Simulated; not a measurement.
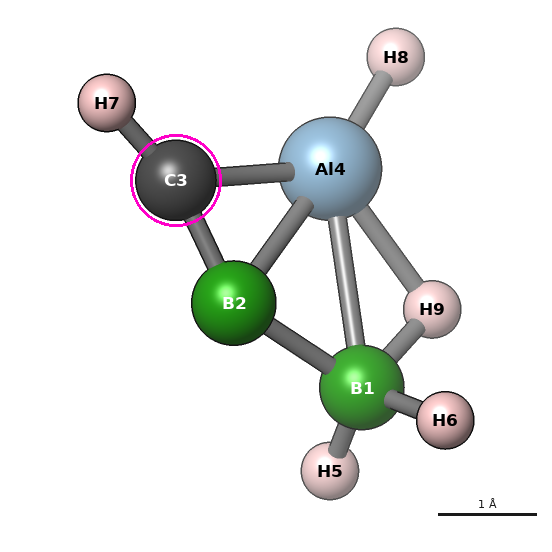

Orthographic view. Distant atoms are faded towards the background colour. The geometry was computed by an optimisation with PBE-D4/def2-SVP. No frequency run is at hand to confirm it as a minimum.

Question: Name the neighbours of the circled atom.

Answer: The circled atom is C3; it is bonded to B2, Al4, H7.

Question: Which atom is farthest from the viewer?

Answer: H8, 1.3 Å behind the mean position.

Question: Of B1 and H5, which is nearer the viewer?

Answer: B1; the bond to H5 points away from the viewer, so it looks shorter than its 1.22 Å.

The calculation behind this (9 atoms in its input) took 38 s of wall time on 2 threads of Intel Xeon Platinum 8259CL. The host was shared with other jobs. The program was a development build.
